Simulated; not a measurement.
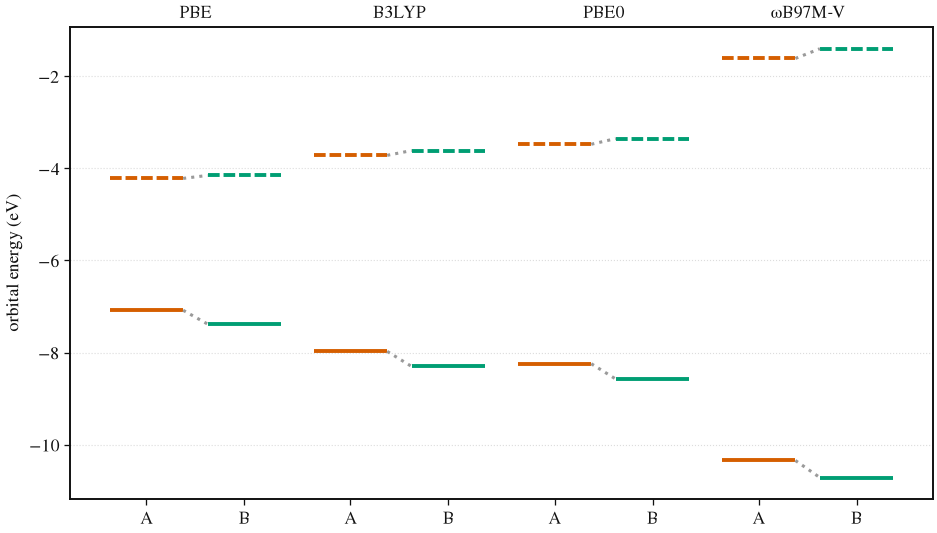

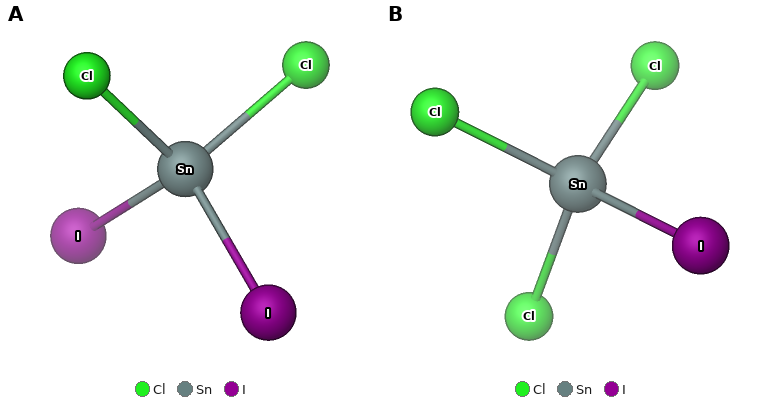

One change: A, SnI₂Cl₂ (SMILES [Cl][Sn]([Cl])([I])[I]), becomes B, SnICl₃ (SMILES [Cl][Sn]([Cl])([Cl])[I]). I on Sn is replaced by Cl. HOMO (solid) and LUMO (dashed) computed in def2-TZVPP at PBE0-D4/def2-TZVP geometries, both minima by their frequencies, gas phase.

Question: What does the change do to HOMO and LUMO?

Answer: PBE: the HOMO falls by 0.30 eV, the LUMO rises by 0.06 eV, and the separation goes from 2.86 to 3.23 eV. B3LYP: the HOMO falls by 0.33 eV, the LUMO rises by 0.10 eV, and the separation goes from 4.26 to 4.69 eV. PBE0: the HOMO falls by 0.33 eV, the LUMO rises by 0.12 eV, and the separation goes from 4.76 to 5.22 eV. ωB97M-V: the HOMO falls by 0.37 eV, the LUMO rises by 0.21 eV, and the separation goes from 8.73 to 9.31 eV.

Question: Do the functionals agree on the effect?

Answer: They agree on the direction for both levels; the HOMO shift lies between −0.37 and −0.30 eV and the LUMO shift between 0.06 and 0.21 eV, while the separations themselves differ by up to 6.1 eV between functionals.

Note: core potentials past krypton; spin-orbit coupling is left out, and with Sn and I it can shift these values.
